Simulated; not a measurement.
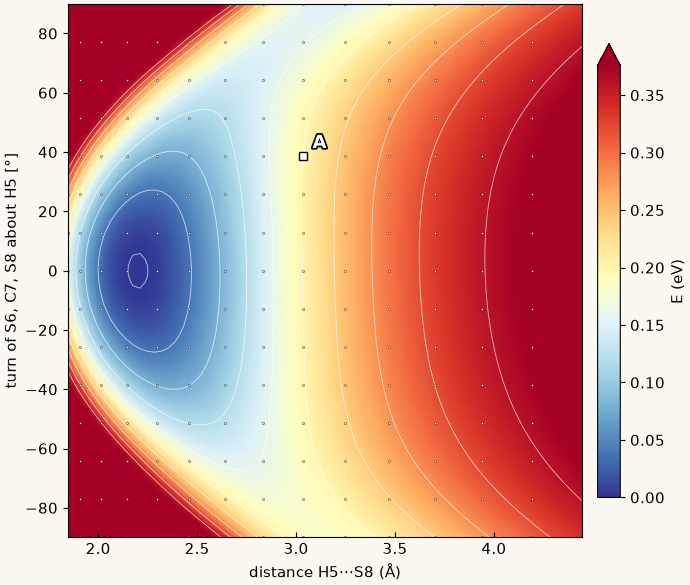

The pair H₄N···CS₂, charge +1. The turn is about an axis along (−0.92, 0.40, 0.00) in the frame of the relaxed pair, normal to the line between the partners. The first coordinate is: distance H5···S8; the second: turn of S6, C7, S8 about H5. The scan uses a 15 × 15 grid. Points are written as (first, second). All energies are given in eV relative to the lowest grid point. These are results of RKS PBE0-D4/def2-SVPD, not measurements.

The picture shows a smooth colour map with a few white contour lines, dots at the grid points, one colour for all values above the top of the scale, the point A. Between grid points the surface is interpolated.

Is A at rest? If not, where is it pushed?

Answer. A, at (3.034 Å, 38.6°), is not a stationary point. The computed force is 0.23 eV for each Å towards smaller values of distance H5···S8 and 0.00029 eV for each degree towards larger values of turn of S6, C7, S8 about H5.

Run time: the run behind this (8 atoms in its input) took 36 min on one thread of Arm Neoverse N1. Launch command: `dft run input.yaml --threads 1 --pin off --max-ram 2560MiB --backend cpu --events-out ev --progress --plain --runs-dir out`. The host was shared, so the time is rough. The program was a development build.
